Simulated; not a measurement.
# λ, α²F and ρ(T) of AlZn in the L11 ordering, part 2 of 4

Question: is the lattice of AlZn in the L11 ordering stable, and if so, what are its coupling constant and resistivity?

DFT LDA, scalar-relativistic, plane waves, PAW.

So far. Step 2 (Relaxation): The largest force is now zero by symmetry and the largest stress component 0.046 GPa. Step 3 (Tight relaxation): The largest force is now zero by symmetry and the largest stress component 0.0015 GPa, small enough for phonons. The relaxed cell has a = 2.736, c = 13.656 Å (conventional setting).

The structure was built from a prototype and need not be the compound's stable phase.

**4. Phonons: q 2×2×2, k 8×8×8**

Before any scattering is computed, the phonons show whether the structure is a minimum.

The input, input.yaml:

```yaml
crystal:
  lattice:
    - [3.9177656045, 1.983182669, 1.983182669]
    - [1.983182669, 3.9177656045, 1.983182669]
    - [1.983182669, 1.983182669, 3.9177656045]
  atoms:
    - { symbol: Al, position: [0.0, 0.0, 0.0] }
    - { symbol: Zn, position: [0.5, 0.5, 0.5] }
kpoints:
  mp_grid: { grid: [8, 8, 8] }
hamiltonian:
  xc: lda
scf:
  occupations: { method: methfessel_paxton, width: 0.2 }
output:
  eigenvalues: true
phonons:
  method: dfpt
  qmesh: [2, 2, 2]
  temperatures: { t_max: 1000, t_step: 50 }
  qpath:
    path:
      - [[0.0, 0.0, 0.0], [0.5, 0.5, 0.5], [0.81326341, 0.18673659, 0.5]]
      - [[0.5, -0.18673659, 0.18673659], [0.5, 0.0, 0.0], [0.0, 0.0, 0.0], [0.3433683, -0.3433683, 0.0]]
      - [[0.6566317, 0.0, 0.3433683], [0.5, 0.0, 0.5], [0.0, 0.0, 0.0]]
    npoints: 10
```

Started as:

```bash
$ dft run input.yaml --threads 4 --pin off --max-ram 8192MiB --backend cpu --events-out ev --progress --plain --runs-dir out
```

Numbers of over 12 decimals in the logs are rounded to 6 here.

The log of the run:

```text
[...]
Crystal: 2 atoms, lattice volume = 29.507 Å³
Basis set: ecut = 420 eV, 561 PW (Γ), exchange–correlation on 72×72×72 points (8 copies of the dense FFT grid, shifted against one another)
Bands: 12, of which v1, the nominal top of the filled ones, is band 8 counted from 1 (7 counted from 0)
Symmetry: 12 space group operations
k-points: 65 of 512
[...]
SCF iter   1: F=—  HF=-3759.059332 eV  |F-HF|=—  |Δ(HF+E_count)|=         —  Δρ=4.93e-3  dr2=1.58e-2  ethr=1.77e-3  ⟨swp⟩=5.0  Hψ=4327  notcnv=0
[...]
SCF iter   9: F=-3759.054235 eV  HF=-3759.054235 eV  |F-HF|=9.09e-13  |Δ(HF+E_count)|=  1.82e-12  S|Δr|=    0.00e0  Δρ=1.21e-8  dr2=2.50e-14  ethr=1.00e-12  ⟨swp⟩=6.1  Hψ=3299  notcnv=0
SCF 1 converged in 9 iterations: F = -3759.054235 eV  dr2 = 2.50e-14
[...]
phonons: the bands overlap, so this run is a metal and interpolates without the dipole-dipole term. If the crystal is really an insulator or semiconductor, its LO-TO splitting is missing
NSCF: frozen V_eff on 65 k-points
[...]
DFPT response loops at q = (0, 0, 0) (fractional): preconditioner auto → Kerker (q_TF=auto, 2.437 Å⁻¹) (partly filled bands, converged f_vac=0.000); β = 1.00, the filter's whole step (`scf.mixing.beta` (0.50) is not read by the response loops under this deck's `scf.mixing.preconditioner`; to damp them name `kerker` or `kerker_dos`, under which they read `scf.mixing.beta`, and type it under 1.00, their step now; both keys bind the ground state too); Broyden in place of MSR1
[...]
SCF converged after 9 iterations
Stability not checked: this state was not tested for a lower state beside it, because cold or Methfessel-Paxton smearing, or corrected tetrahedra, fill the levels in a way that the test cannot read (fill_not_monotonic; see scf.lower_state_search)
Free energy (F): -3759.054235 eV
[...]
Internal energy: -3759.050426 eV  (E = F + TS)
E sigma→0 (E₀):  -3759.053283 eV
Entropy (-TS):   -0.003809 eV (-1.904 meV/atom)
Fermi energy:    10.274271 eV
[...]
--- Band table (eV; the first three rows and the last of 65) ---
  k-point 0: bands = [... 4 lower, 2.6904, 2.6904, 5.8648, 6.8286, 23.4410, 23.4410, 23.7701, 23.7701]
  k-point 1: bands = [... 4 lower, 2.5311, 2.6724, 6.0876, 7.4731, 18.9806, 21.3945, 22.3460, 22.9972]
  k-point 2: bands = [... 4 lower, 2.6231, 2.6494, 6.8522, 9.1532, 14.1632, 17.8544, 19.8592, 21.1546]
  k-point 64: bands = [... 4 lower, 2.3239, 2.6936, 2.6936, 14.3803, 15.7241, 22.7249, 22.7249, 24.0851]
--- Phonons (Γ-DFPT): 2 representative perturbations + reference (Σ response iterations 7) ---
  ASR residual: 5.142e-6 → 0.000e0 eV/Å²; symmetrization residual: 1.759e-6 eV/Å²
  ASR residual per site (eV/Å²): 4.24e-6 5.14e-6
  Γ frequencies (cm⁻¹): 0.00 0.00 0.00 110.01 110.01 259.41
--- Phonons (arbitrary-q DFPT): 4 irreducible q on the 2×2×2 mesh ---
  q = [0.0000, 0.0000, 0.0000] (star 1, of the zone-centre solve; hermiticity 1.64e-6, symmetrization 4.27e-13): -0.00 -0.00 0.00 110.01 110.01 259.41
  q = [0.0000, 0.0000, -0.5000] (star 3, 4 solved perturbations in 820 linear systems a pass and spin channel, the states on 260 of 512 k-point pairs; hermiticity 3.96e-8, symmetrization 1.98e-13): 87.24 122.77 155.75 156.24 181.27 364.82
[...]
q = [-0.5000, -0.5000, -0.5000] (star 1, 2 solved perturbations on 150 of 512 k-point pairs; hermiticity 2.40e-13, symmetrization 1.06e-12): 68.63 68.63 92.78 92.78 103.78 217.93
  sum rule: each row above includes the acoustic sum rule's correction from the zone centre's row sums; it moved no ω² by more than (0.25 cm⁻¹)²
  mesh force constants: q→R imaginary residual 1.47e-17; ASR residual 5.142e-6 → 0.000e0 eV/Å²; symmetrization residual 1.998e-15 eV/Å²
  interpolated dispersion: 73 rows × 6 modes
  density of states and harmonic sums: on the 26×26×26 q-mesh, interpolated from the force constants of a 2×2×2 supercell (no non-analytic term)
  largest difference from the sums on the solved wave vectors: F 6.22e-2 eV, S 9.45e-5 and C_V 3.23e-5 eV/K
  zero-point energy: 0.060755 eV/cell   skipped modes (ω ≤ 0): 3   left out of the sums: 2.84e-5 of the cell's modes: C_V's classical limit lies that fraction below 3 k_B per atom; for a crystal, a wire or a layer, F and S can be off by more, and a phonons.interpolated_qmesh denser along its periods is the remedy for the sampling
```

Elapsed: 37 s, on 4 threads of Arm Neoverse V1, shared host; peak memory 0.62 GiB.

The column dr2 measures how far the density is from self-consistency, as an energy; F and HF (Harris–Foulkes) agree once it is small.

This step gave:

* zero point energy: 0.06076 eV/cell
* share of imaginary modes in the plain interpolation between solved wavevectors: 0
* highest frequency, solved or plainly interpolated: 364.8 cm⁻¹
* Debye temperature (second moment): 340 K

Solved on the 2×2×2 mesh alone; all other wavevectors are interpolated. Phonon branches along the path, in cm⁻¹:

```tsv
point	branch 1	branch 2	branch 3	branch 4	branch 5	branch 6
Γ	0	0	0	110	110	259
T	69	69	93	93	104	218
H2	103	109	126	182	292	317
jump to H0	103	109	126	182	292	317
L	87	123	156	156	181	365
Γ	0	0	0	110	110	259
S0	102	110	128	180	298	312
jump to S2	102	110	128	180	298	312
F	84	90	124	189	204	365
Γ	0	0	0	110	110	259
```

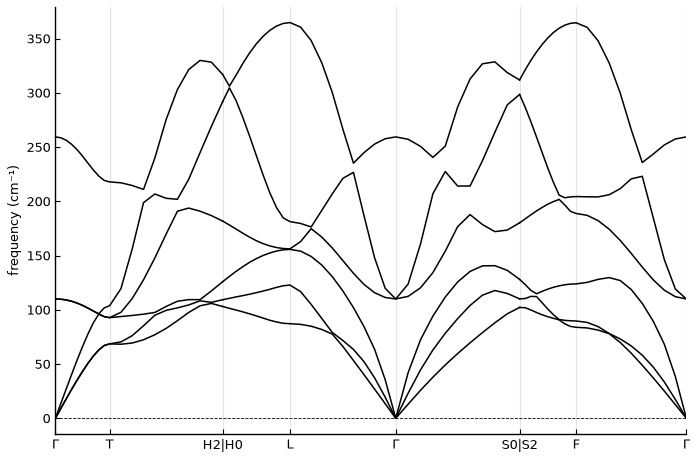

Phonon branches along the path.

Lowest modes at the softest wavevector of the mesh. Modes at q = (0.500, 0.500, 0.500), with each element's share of the kinetic energy:

```tsv
mode	frequency (cm⁻¹)	Al %	Zn %
1	68.6	0	100
2	68.6	0	100
3	92.8	100	0
4	92.8	100	0
5	103.8	0	100
6	217.9	100	0
```

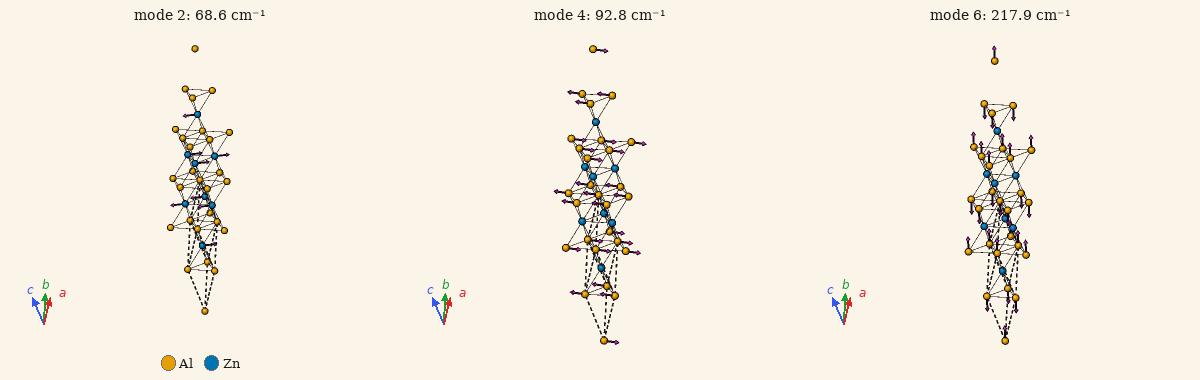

Displacement patterns of modes 2, 4 and 6 at q = (0.500, 0.500, 0.500); arrows are exaggerated. Bonds to atoms that aren't drawn are left out. 2×2×2 cells are drawn. The axes are those of the cell as run, not the conventional ones. Some periodic images of atoms are drawn too.

Among the solved wavevectors the lowest mode, translations apart, is 68.6 cm⁻¹, so these are real on this k mesh.

(Continued in part 3 of 4.)

[Logs are printed without paths, hosts, clocks, repeated set-up lines and the standing remarks that a program may print on its own settings, such as how far it seeks lower states.]

[Hosts, paths, dates, database ids (printed as entryN), source tags and the programs' standing remarks are cut or masked in the printed files.]
